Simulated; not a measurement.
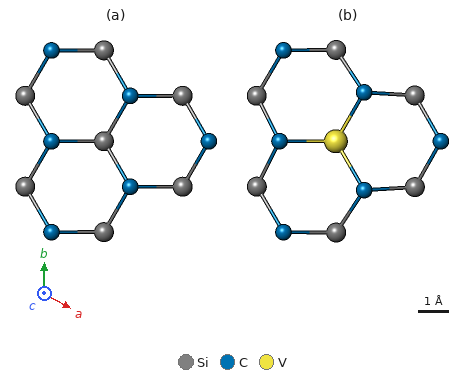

Left: perfect SiC. Right: the same region with one point defect, after relaxing the atoms in a supercell of 256 sites. Style: ball-and-stick. Shown: the atoms within 4.6 Å of one point, in a slice 5.0 Å thick across the line of sight, along the c axis.

Computed with DFT, PBEsol, PAW, plane waves. Set-up: plane-wave cutoff 420 eV; k-point mesh 1 × 1 × 1; mesh shifted by (0.25, 0.25, 0.25); collinear spin. Fermi-Dirac smearing of 0.01 eV. A uniform background neutralises the charged cell. The axes drawn are those of the host's conventional cell.

> What kind of defect was made?

A silicon atom is replaced by vanadium.

The charge state of the cell is −1.

> How does the lattice respond?

In the host the Si atom has 4 C at 1.88 to 1.89 Å; the V atom ends with 4 C at 1.99 to 2.05 Å. Of the host's atoms, a carbon atom moves furthest from its site, by 0.14 Å. The V atom itself moves 0.10 Å from where it was put. The cell's net moment is 2.00 μB.

Limits of the set-up: the cell is charged, on a uniform background, and energies carry no finite-size correction.

The PBEsol relaxation behind this (256 atoms in its input) took 52 s of wall time on one NVIDIA GB300 GPU, with 8 threads of Arm Neoverse V2. The command was `dft run in.yaml --threads 8 --pin off --max-ram 118750MiB --runs-dir r --events-out ev --progress --plain --backend cuda --devices 0,`. The machine was shared, so the time is rough. The program was a development build.
